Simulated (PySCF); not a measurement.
# ClFHLi, a complex of two parts: interaction energy, part 3 of 4

PySCF 2.14.0. Atoms count from 0, parts from 1. The steps go on from the part before.

## 7. Coupled-cluster interaction energy: CCSD(T) and MP2, 2.34 Å

What the job is given:

```
{"job": {"kind": "intercc", "basis": "aug-cc-pVDZ", "basis_mid": "aug-cc-pVTZ", "basis_large": "aug-cc-pVQZ"}, "charge": 0, "multiplicity": 1, "parts": [{"atoms": "0-1", "charge": 0, "multiplicity": 1}, {"atoms": "2-3", "charge": 0, "multiplicity": 1}]}
Li     1.119839     0.203664     0.069560
Cl    -0.339235    -0.448242    -1.352407
F      1.272368     2.145512    -1.232305
H      0.594169     1.583102    -1.689583
```

With the program's defaults for keys left out, this is: CCSD(T)/aug-cc-pVDZ and MP2/aug-cc-pVTZ, aug-cc-pVQZ counterpoise interaction energy, frozen core, gas phase.

Standard output:

```text
part 1, own basis, geometry of the cluster: E = -467.0506133055 (as before)

part 2, own basis, geometry of the cluster: E = -100.0523555206 (as before)

part 1, own basis, relaxed alone: E = -467.0519757858 (as before)

part 2, own basis, relaxed alone: E = -100.0608781985 (as before)

cluster
final grid: 4408 points
cycle   1  E = -567.1268922906  dE = -1.036e-02  |g| = 4.386e-02  |ddm| = 7.225e-01
cycle   2  E = -567.1279554613  dE = -1.063e-03  |g| = 1.661e-02  |ddm| = 1.425e-01
cycle   3  E = -567.1281532100  dE = -1.977e-04  |g| = 6.236e-03  |ddm| = 5.327e-02
cycle   4  E = -567.1281801098  dE = -2.690e-05  |g| = 1.555e-03  |ddm| = 2.136e-02
cycle   5  E = -567.1281813559  dE = -1.246e-06  |g| = 6.126e-04  |ddm| = 3.934e-03
cycle   6  E = -567.1281814679  dE = -1.119e-07  |g| = 1.180e-04  |ddm| = 1.134e-03
cycle   7  E = -567.1281814750  dE = -7.138e-09  |g| = 2.763e-05  |ddm| = 3.690e-04
cycle   8  E = -567.1281814755  dE = -4.986e-10  |g| = 7.101e-06  |ddm| = 9.396e-05
converged SCF energy = -567.1281814755

part 1 in the basis of the cluster
final grid: 4408 points
cycle   1  E = -467.0506766942  dE = -6.285e-05  |g| = 1.494e-03  |ddm| = 4.180e-01
cycle   2  E = -467.0506777212  dE = -1.027e-06  |g| = 2.249e-04  |ddm| = 5.657e-02
cycle   3  E = -467.0506777515  dE = -3.035e-08  |g| = 2.082e-05  |ddm| = 9.841e-03
cycle   4  E = -467.0506777518  dE = -2.936e-10  |g| = 4.152e-06  |ddm| = 4.559e-04
converged SCF energy = -467.0506777518

part 2 in the basis of the cluster
final grid: 4408 points
cycle   1  E = -100.0524937351  dE = -1.377e-04  |g| = 2.500e-03  |ddm| = 2.241e-01
cycle   2  E = -100.0524956960  dE = -1.961e-06  |g| = 3.297e-04  |ddm| = 2.877e-02
cycle   3  E = -100.0524957373  dE = -4.131e-08  |g| = 4.531e-05  |ddm| = 4.521e-03
cycle   4  E = -100.0524957378  dE = -4.965e-10  |g| = 2.338e-05  |ddm| = 1.309e-04
converged SCF energy = -100.0524957378

Interaction energy (kcal/mol)
  counterpoise      -17.509
  uncorrected       -18.201
  dispersion part     0.000
  deformation         3.545
  binding           -13.964

Decomposition of the uncorrected value (kcal/mol)
  electrostatic     -21.422
  Pauli              12.913
  orbital            -7.311
  dispersion          0.000
  correlation        -2.380

Charge of each part in the cluster: 0.016 -0.016
part 1, own basis, geometry of the cluster: E = -467.0538916868 (as before)

part 2, own basis, geometry of the cluster: E = -100.0595879193 (as before)

part 1, own basis, relaxed alone: E = -467.0553357270 (as before)

part 2, own basis, relaxed alone: E = -100.0683486330 (as before)

cluster
final grid: 4408 points
cycle   1  E = -567.1373094571  dE = -1.047e-02  |g| = 4.501e-02  |ddm| = 7.252e-01
cycle   2  E = -567.1383876234  dE = -1.078e-03  |g| = 1.722e-02  |ddm| = 1.262e-01
cycle   3  E = -567.1385849012  dE = -1.973e-04  |g| = 6.714e-03  |ddm| = 4.864e-02
cycle   4  E = -567.1386163786  dE = -3.148e-05  |g| = 1.593e-03  |ddm| = 2.290e-02
cycle   5  E = -567.1386177251  dE = -1.346e-06  |g| = 6.217e-04  |ddm| = 4.079e-03
cycle   6  E = -567.1386178434  dE = -1.183e-07  |g| = 1.340e-04  |ddm| = 1.136e-03
cycle   7  E = -567.1386178517  dE = -8.366e-09  |g| = 3.100e-05  |ddm| = 3.591e-04
cycle   8  E = -567.1386178523  dE = -6.162e-10  |g| = 7.620e-06  |ddm| = 1.033e-04
converged SCF energy = -567.1386178523

part 1 in the basis of the cluster
final grid: 4408 points
cycle   1  E = -467.0539031334  dE = -1.106e-05  |g| = 6.071e-04  |ddm| = 1.752e-01
cycle   2  E = -467.0539032402  dE = -1.067e-07  |g| = 6.644e-05  |ddm| = 1.934e-02
cycle   3  E = -467.0539032422  dE = -2.026e-09  |g| = 5.354e-06  |ddm| = 2.815e-03
cycle   4  E = -467.0539032422  dE = -2.012e-11  |g| = 9.744e-07  |ddm| = 1.787e-04
converged SCF energy = -467.0539032422

part 2 in the basis of the cluster
final grid: 4408 points
cycle   1  E = -100.0596694414  dE = -8.100e-05  |g| = 1.898e-03  |ddm| = 2.884e-01
cycle   2  E = -100.0596704560  dE = -1.015e-06  |g| = 2.421e-04  |ddm| = 2.898e-02
cycle   3  E = -100.0596704760  dE = -2.002e-08  |g| = 2.930e-05  |ddm| = 3.685e-03
cycle   4  E = -100.0596704762  dE = -2.054e-10  |g| = 1.567e-05  |ddm| = 8.845e-05
converged SCF energy = -100.0596704762

Interaction energy (kcal/mol)
  counterpoise      -17.806
  uncorrected       -18.208
  dispersion part     0.000
  deformation         3.905
  binding           -13.901

Decomposition of the uncorrected value (kcal/mol)
  electrostatic     -21.405
  Pauli              13.021
  orbital            -7.390
  dispersion          0.000
  correlation        -2.434

Charge of each part in the cluster: 0.015 -0.015
part 1 in the basis of the cluster: E(HF) = -467.037818623  E2 = -0.159016754  E(CCSD corr) = -0.170964497  (T) = -0.004186206
part 2 in the basis of the cluster: E(HF) = -100.025254392  E2 = -0.227131609  E(CCSD corr) = -0.230425521  (T) = -0.004595462
cluster: E(HF) = -567.088016318  E2 = -0.387682856  E(CCSD corr) = -0.402136695  (T) = -0.009153731

Counterpoise interaction energy (kcal/mol)
  hf_small                 -15.652
  mp2_small                -16.615
  ccsd_small               -16.121
  ccsdt_small              -16.354
  hf_large                 -15.715
  mp2_large                -17.806
  hf_middle                -15.693
  mp2_middle               -17.509
  scs_mp2_large            -17.036
  mp2_limit                -18.006
  ccsdt_less_mp2             0.261
  ccsdt_limit_estimate     -17.746
  bsse_mp2_large             0.402
```

It took 45 s on 1 thread of Arm Neoverse N1, shared host; peak memory 0.56 GiB.

Contacts at this geometry (a selection, picked against the atoms' radii; other short pairs can be missing):

| atoms | distance (Å) | kind (by distance and angle) | angle (°) |
| --- | --- | --- | --- |
| H3···Cl1 | 2.26 | hydrogen bond | 136 |
| Li0···F2 | 2.34 | coordination | – |
| Li0···H3 | 2.30 | inside the van der Waals sum | – |

Differences are taken before rounding.

| method | interaction energy (kcal/mol) | from CCSD(T), limit estimate (kcal/mol) |
| --- | --- | --- |
| HF/aug-cc-pVDZ | -15.65 | +2.09 |
| MP2/aug-cc-pVDZ | -16.62 | +1.13 |
| CCSD/aug-cc-pVDZ | -16.12 | +1.62 |
| CCSD(T)/aug-cc-pVDZ | -16.35 | +1.39 |
| HF/aug-cc-pVQZ | -15.72 | +2.03 |
| MP2/aug-cc-pVQZ | -17.81 | -0.06 |
| SCS-MP2/aug-cc-pVQZ | -17.04 | +0.71 |
| MP2, extrapolated | -18.01 | -0.26 |
| CCSD(T), limit estimate | -17.75 | 0 |

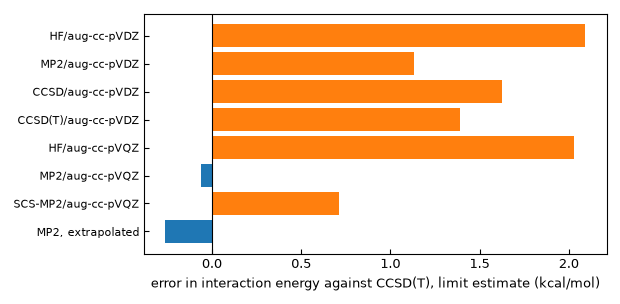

How far each level lands from CCSD(T), limit estimate.

These energies keep the parts at their geometry in the cluster; deforming them to it costs 3.90 kcal/mol (MP2).

## 8. Coupled-cluster interaction energy: CCSD(T) and MP2, 1.69 Å

Same as in step 7 but for these lines:

```diff
@@ -3,3 +3,3 @@
 Cl    -0.339235    -0.448242    -1.352407
-F      1.272368     2.145512    -1.232305
-H      0.594169     1.583102    -1.689583
+F      1.229660     1.601794    -0.867783
+H      0.551461     1.039385    -1.325061
```

Method: CCSD(T)/aug-cc-pVDZ and MP2/aug-cc-pVTZ, aug-cc-pVQZ counterpoise interaction energy, frozen core, gas phase.

Standard output:

```text
part 1, own basis, geometry of the cluster: E = -467.0506133055 (as before)

part 2, own basis, geometry of the cluster: E = -100.0523555206 (as before)

part 1, own basis, relaxed alone: E = -467.0519757858 (as before)

part 2, own basis, relaxed alone: E = -100.0608781985 (as before)

cluster
final grid: 4408 points
cycle   1  E = -567.1226303225  dE = -4.572e-02  |g| = 9.747e-02  |ddm| = 1.861e+00
cycle   2  E = -567.1267665742  dE = -4.136e-03  |g| = 3.498e-02  |ddm| = 3.769e-01
cycle   3  E = -567.1274759718  dE = -7.094e-04  |g| = 1.422e-02  |ddm| = 1.277e-01
cycle   4  E = -567.1275978135  dE = -1.218e-04  |g| = 3.646e-03  |ddm| = 5.436e-02
cycle   5  E = -567.1276057585  dE = -7.945e-06  |g| = 1.337e-03  |ddm| = 1.044e-02
cycle   6  E = -567.1276063668  dE = -6.084e-07  |g| = 3.041e-04  |ddm| = 2.941e-03
cycle   7  E = -567.1276064088  dE = -4.194e-08  |g| = 6.003e-05  |ddm| = 7.129e-04
cycle   8  E = -567.1276064110  dE = -2.226e-09  |g| = 1.444e-05  |ddm| = 1.775e-04
cycle   9  E = -567.1276064111  dE = -1.313e-10  |g| = 3.958e-06  |ddm| = 3.979e-05
converged SCF energy = -567.1276064111

part 1 in the basis of the cluster
final grid: 4408 points
cycle   1  E = -467.0507322848  dE = -1.170e-04  |g| = 2.200e-03  |ddm| = 6.005e-01
cycle   2  E = -467.0507338765  dE = -1.592e-06  |g| = 2.995e-04  |ddm| = 7.768e-02
cycle   3  E = -467.0507339175  dE = -4.107e-08  |g| = 3.081e-05  |ddm| = 1.272e-02
cycle   4  E = -467.0507339180  dE = -5.123e-10  |g| = 9.351e-06  |ddm| = 6.832e-04
converged SCF energy = -467.0507339180

part 2 in the basis of the cluster
final grid: 4408 points
cycle   1  E = -100.0526015246  dE = -2.452e-04  |g| = 3.605e-03  |ddm| = 4.711e-01
cycle   2  E = -100.0526049105  dE = -3.386e-06  |g| = 4.619e-04  |ddm| = 5.457e-02
cycle   3  E = -100.0526049792  dE = -6.869e-08  |g| = 5.464e-05  |ddm| = 7.710e-03
cycle   4  E = -100.0526049799  dE = -7.408e-10  |g| = 2.988e-05  |ddm| = 1.829e-04
converged SCF energy = -100.0526049799

Interaction energy (kcal/mol)
  counterpoise      -17.869
  uncorrected       -19.524
  dispersion part     0.000
  deformation         3.545
  binding           -14.323

Decomposition of the uncorrected value (kcal/mol)
  electrostatic     -52.728
  Pauli              69.081
  orbital           -31.812
  dispersion          0.000
  correlation        -4.065

Charge of each part in the cluster: 0.059 -0.059
part 1, own basis, geometry of the cluster: E = -467.0538916868 (as before)

part 2, own basis, geometry of the cluster: E = -100.0595879193 (as before)

part 1, own basis, relaxed alone: E = -467.0553357270 (as before)

part 2, own basis, relaxed alone: E = -100.0683486330 (as before)

cluster
final grid: 4408 points
cycle   1  E = -567.1338069210  dE = -4.668e-02  |g| = 1.007e-01  |ddm| = 2.259e+00
cycle   2  E = -567.1380097819  dE = -4.203e-03  |g| = 3.639e-02  |ddm| = 4.291e-01
cycle   3  E = -567.1387174042  dE = -7.076e-04  |g| = 1.511e-02  |ddm| = 1.374e-01
cycle   4  E = -567.1388545635  dE = -1.372e-04  |g| = 3.816e-03  |ddm| = 6.261e-02
cycle   5  E = -567.1388632491  dE = -8.686e-06  |g| = 1.409e-03  |ddm| = 1.185e-02
cycle   6  E = -567.1388639492  dE = -7.001e-07  |g| = 3.373e-04  |ddm| = 3.241e-03
cycle   7  E = -567.1388640005  dE = -5.133e-08  |g| = 6.823e-05  |ddm| = 7.763e-04
cycle   8  E = -567.1388640034  dE = -2.893e-09  |g| = 1.559e-05  |ddm| = 2.261e-04
cycle   9  E = -567.1388640036  dE = -1.513e-10  |g| = 4.444e-06  |ddm| = 5.093e-05
converged SCF energy = -567.1388640036

part 1 in the basis of the cluster
final grid: 4408 points
cycle   1  E = -467.0539162598  dE = -2.266e-05  |g| = 9.140e-04  |ddm| = 3.243e-01
cycle   2  E = -467.0539164489  dE = -1.891e-07  |g| = 9.310e-05  |ddm| = 3.280e-02
cycle   3  E = -467.0539164519  dE = -3.083e-09  |g| = 6.655e-06  |ddm| = 4.705e-03
cycle   4  E = -467.0539164520  dE = -2.808e-11  |g| = 1.193e-06  |ddm| = 3.486e-04
converged SCF energy = -467.0539164520

part 2 in the basis of the cluster
final grid: 4408 points
cycle   1  E = -100.0597218209  dE = -1.329e-04  |g| = 2.518e-03  |ddm| = 5.041e-01
cycle   2  E = -100.0597235193  dE = -1.698e-06  |g| = 3.200e-04  |ddm| = 5.091e-02
cycle   3  E = -100.0597235534  dE = -3.412e-08  |g| = 3.392e-05  |ddm| = 6.629e-03
cycle   4  E = -100.0597235537  dE = -3.339e-10  |g| = 1.795e-05  |ddm| = 1.986e-04
converged SCF energy = -100.0597235537

Interaction energy (kcal/mol)
  counterpoise      -19.186
  uncorrected       -20.124
  dispersion part     0.000
  deformation         3.905
  binding           -15.281

Decomposition of the uncorrected value (kcal/mol)
  electrostatic     -52.165
  Pauli              68.702
  orbital           -32.464
  dispersion          0.000
  correlation        -4.197

Charge of each part in the cluster: 0.058 -0.058
part 1 in the basis of the cluster: E(HF) = -467.038207233  E2 = -0.160131390  E(CCSD corr) = -0.172140949  (T) = -0.004332021
part 2 in the basis of the cluster: E(HF) = -100.025499801  E2 = -0.227416946  E(CCSD corr) = -0.230726510  (T) = -0.004657120
cluster: E(HF) = -567.087047733  E2 = -0.388546509  E(CCSD corr) = -0.402463840  (T) = -0.009390472

Counterpoise interaction energy (kcal/mol)
  hf_small                 -14.646
  mp2_small                -15.273
  ccsd_small               -14.393
  ccsdt_small              -14.645
  hf_large                 -15.828
  mp2_large                -19.186
  hf_middle                -15.228
  mp2_middle               -17.869
  scs_mp2_large            -17.661
  mp2_limit                -19.709
  ccsdt_less_mp2             0.628
  ccsdt_limit_estimate     -19.081
  bsse_mp2_large             0.938
```

Wall time 45 s (1 thread of Arm Neoverse N1, shared host); peak memory 0.56 GiB.

Contacts at this geometry (a selection, picked against the atoms' radii; other short pairs can be missing):

| atoms | distance (Å) | kind (by distance and angle) | angle (°) |
| --- | --- | --- | --- |
| Li0···F2 | 1.69 | bonding distance | – |
| H3···Cl1 | 1.73 | hydrogen bond | 148 |
| Li0···H3 | 1.72 | bonding distance | – |

Differences are taken before rounding.

| method | interaction energy (kcal/mol) | from CCSD(T), limit estimate (kcal/mol) |
| --- | --- | --- |
| HF/aug-cc-pVDZ | -14.65 | +4.43 |
| MP2/aug-cc-pVDZ | -15.27 | +3.81 |
| CCSD/aug-cc-pVDZ | -14.39 | +4.69 |
| CCSD(T)/aug-cc-pVDZ | -14.65 | +4.44 |
| HF/aug-cc-pVQZ | -15.83 | +3.25 |
| MP2/aug-cc-pVQZ | -19.19 | -0.10 |
| SCS-MP2/aug-cc-pVQZ | -17.66 | +1.42 |
| MP2, extrapolated | -19.71 | -0.63 |
| CCSD(T), limit estimate | -19.08 | 0 |

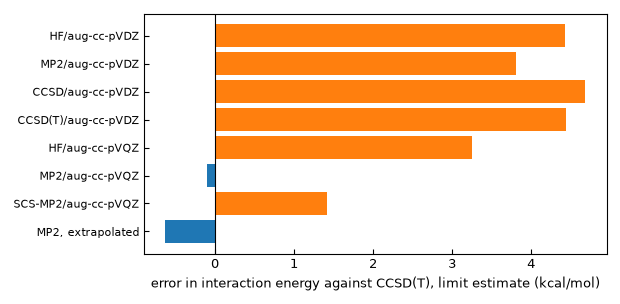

Error of each method against CCSD(T), limit estimate.

These energies keep the parts at their geometry in the cluster; deforming them to it costs 3.90 kcal/mol (MP2).

## 9. Coupled-cluster interaction energy: CCSD(T) and MP2, 2.81 Å

Same as in step 8 but for these lines:

```diff
@@ -3,3 +3,3 @@
 Cl    -0.339235    -0.448242    -1.352407
-F      1.229660     1.601794    -0.867783
-H      0.551461     1.039385    -1.325061
+F      1.302874     2.533881    -1.492678
+H      0.624674     1.971472    -1.949956
```

With the program's defaults for keys left out, this is: CCSD(T)/aug-cc-pVDZ and MP2/aug-cc-pVTZ, aug-cc-pVQZ counterpoise interaction energy, frozen core, gas phase.

Standard output:

```text
part 1, own basis, geometry of the cluster: E = -467.0506133055 (as before)

part 2, own basis, geometry of the cluster: E = -100.0523555206 (as before)

part 1, own basis, relaxed alone: E = -467.0519757858 (as before)

part 2, own basis, relaxed alone: E = -100.0608781985 (as before)

cluster
final grid: 4408 points
cycle   1  E = -567.1197855278  dE = -3.603e-03  |g| = 2.556e-02  |ddm| = 3.908e-01
cycle   2  E = -567.1201467948  dE = -3.613e-04  |g| = 9.830e-03  |ddm| = 7.555e-02
cycle   3  E = -567.1202080137  dE = -6.122e-05  |g| = 4.755e-03  |ddm| = 2.551e-02
cycle   4  E = -567.1202197230  dE = -1.171e-05  |g| = 1.362e-03  |ddm| = 1.230e-02
cycle   5  E = -567.1202204859  dE = -7.629e-07  |g| = 3.598e-04  |ddm| = 2.872e-03
cycle   6  E = -567.1202205539  dE = -6.801e-08  |g| = 5.618e-05  |ddm| = 1.060e-03
cycle   7  E = -567.1202205561  dE = -2.138e-09  |g| = 1.400e-05  |ddm| = 2.083e-04
cycle   8  E = -567.1202205562  dE = -1.370e-10  |g| = 3.079e-06  |ddm| = 5.773e-05
converged SCF energy = -567.1202205562

part 1 in the basis of the cluster
final grid: 4408 points
cycle   1  E = -467.0506498481  dE = -3.650e-05  |g| = 1.117e-03  |ddm| = 2.210e-01
cycle   2  E = -467.0506504593  dE = -6.112e-07  |g| = 1.704e-04  |ddm| = 2.972e-02
cycle   3  E = -467.0506504770  dE = -1.772e-08  |g| = 1.420e-05  |ddm| = 5.090e-03
cycle   4  E = -467.0506504771  dE = -1.338e-10  |g| = 2.722e-06  |ddm| = 2.075e-04
converged SCF energy = -467.0506504771

part 2 in the basis of the cluster
final grid: 4408 points
cycle   1  E = -100.0524316485  dE = -7.578e-05  |g| = 1.773e-03  |ddm| = 1.571e-01
cycle   2  E = -100.0524327356  dE = -1.087e-06  |g| = 2.378e-04  |ddm| = 1.901e-02
cycle   3  E = -100.0524327591  dE = -2.352e-08  |g| = 3.250e-05  |ddm| = 2.885e-03
cycle   4  E = -100.0524327593  dE = -2.493e-10  |g| = 1.667e-05  |ddm| = 9.030e-05
converged SCF energy = -100.0524327593

Interaction energy (kcal/mol)
  counterpoise      -11.574
  uncorrected       -11.944
  dispersion part     0.000
  deformation         3.545
  binding            -8.029

Decomposition of the uncorrected value (kcal/mol)
  electrostatic     -12.043
  Pauli               3.751
  orbital            -2.534
  dispersion          0.000
  correlation        -1.118

Charge of each part in the cluster: 0.006 -0.006
part 1, own basis, geometry of the cluster: E = -467.0538916868 (as before)

part 2, own basis, geometry of the cluster: E = -100.0595879193 (as before)

part 1, own basis, relaxed alone: E = -467.0553357270 (as before)

part 2, own basis, relaxed alone: E = -100.0683486330 (as before)

cluster
final grid: 4408 points
cycle   1  E = -567.1302115516  dE = -3.587e-03  |g| = 2.614e-02  |ddm| = 4.169e-01
cycle   2  E = -567.1305757103  dE = -3.642e-04  |g| = 1.017e-02  |ddm| = 6.647e-02
cycle   3  E = -567.1306370384  dE = -6.133e-05  |g| = 4.797e-03  |ddm| = 2.313e-02
cycle   4  E = -567.1306497803  dE = -1.274e-05  |g| = 1.438e-03  |ddm| = 1.241e-02
cycle   5  E = -567.1306505562  dE = -7.758e-07  |g| = 3.921e-04  |ddm| = 2.805e-03
cycle   6  E = -567.1306506341  dE = -7.794e-08  |g| = 6.272e-05  |ddm| = 1.124e-03
cycle   7  E = -567.1306506367  dE = -2.537e-09  |g| = 1.571e-05  |ddm| = 2.130e-04
cycle   8  E = -567.1306506368  dE = -1.692e-10  |g| = 3.405e-06  |ddm| = 5.702e-05
converged SCF energy = -567.1306506368

part 1 in the basis of the cluster
final grid: 4408 points
cycle   1  E = -467.0538974517  dE = -5.814e-06  |g| = 4.158e-04  |ddm| = 7.514e-02
cycle   2  E = -467.0538975125  dE = -6.075e-08  |g| = 4.892e-05  |ddm| = 8.183e-03
cycle   3  E = -467.0538975137  dE = -1.250e-09  |g| = 3.874e-06  |ddm| = 1.210e-03
cycle   4  E = -467.0538975138  dE = -1.177e-11  |g| = 6.399e-07  |ddm| = 7.315e-05
converged SCF energy = -467.0538975138

part 2 in the basis of the cluster
final grid: 4408 points
cycle   1  E = -100.0596409107  dE = -5.270e-05  |g| = 1.515e-03  |ddm| = 2.474e-01
cycle   2  E = -100.0596415802  dE = -6.696e-07  |g| = 1.938e-04  |ddm| = 2.433e-02
cycle   3  E = -100.0596415935  dE = -1.322e-08  |g| = 2.295e-05  |ddm| = 3.014e-03
cycle   4  E = -100.0596415936  dE = -1.321e-10  |g| = 1.233e-05  |ddm| = 6.327e-05
converged SCF energy = -100.0596415936

Interaction energy (kcal/mol)
  counterpoise      -11.693
  uncorrected       -11.896
  dispersion part     0.000
  deformation         3.905
  binding            -7.788

Decomposition of the uncorrected value (kcal/mol)
  electrostatic     -12.041
  Pauli               3.793
  orbital            -2.526
  dispersion          0.000
  correlation        -1.121

Charge of each part in the cluster: 0.006 -0.006
part 1 in the basis of the cluster: E(HF) = -467.037537723  E2 = -0.158699645  E(CCSD corr) = -0.170625670  (T) = -0.004138009
part 2 in the basis of the cluster: E(HF) = -100.025141060  E2 = -0.226972138  E(CCSD corr) = -0.230264430  (T) = -0.004556869
cluster: E(HF) = -567.079979993  E2 = -0.386331418  E(CCSD corr) = -0.401175204  (T) = -0.008874284

Counterpoise interaction energy (kcal/mol)
  hf_small                 -10.857
  mp2_small                -11.271
  ccsd_small               -11.036
  ccsdt_small              -11.148
  hf_large                 -10.738
  mp2_large                -11.693
  hf_middle                -10.754
  mp2_middle               -11.574
  scs_mp2_large            -11.290
  mp2_limit                -11.791
  ccsdt_less_mp2             0.122
  ccsdt_limit_estimate     -11.668
  bsse_mp2_large             0.204
```

It took 46 s on 1 thread of Arm Neoverse N1, shared host; peak memory 0.6 GiB.

Contacts at this geometry (a selection, picked against the atoms' radii; other short pairs can be missing):

| atoms | distance (Å) | kind (by distance and angle) | angle (°) |
| --- | --- | --- | --- |
| H3···Cl1 | 2.67 | hydrogen bond | 131 |

| method | interaction energy (kcal/mol) | from CCSD(T), limit estimate (kcal/mol) |
| --- | --- | --- |
| HF/aug-cc-pVDZ | -10.86 | +0.81 |
| MP2/aug-cc-pVDZ | -11.27 | +0.40 |
| CCSD/aug-cc-pVDZ | -11.04 | +0.63 |
| CCSD(T)/aug-cc-pVDZ | -11.15 | +0.52 |
| HF/aug-cc-pVQZ | -10.74 | +0.93 |
| MP2/aug-cc-pVQZ | -11.69 | -0.02 |
| SCS-MP2/aug-cc-pVQZ | -11.29 | +0.38 |
| MP2, extrapolated | -11.79 | -0.12 |
| CCSD(T), limit estimate | -11.67 | 0 |

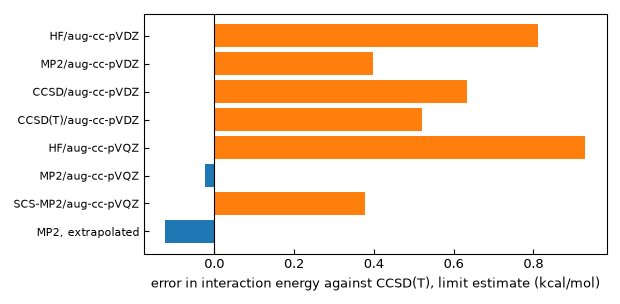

Deviations from CCSD(T), limit estimate, method by method.

These energies keep the parts at their geometry in the cluster; deforming them to it costs 3.90 kcal/mol (MP2).

(Continued in part 4 of 4.)
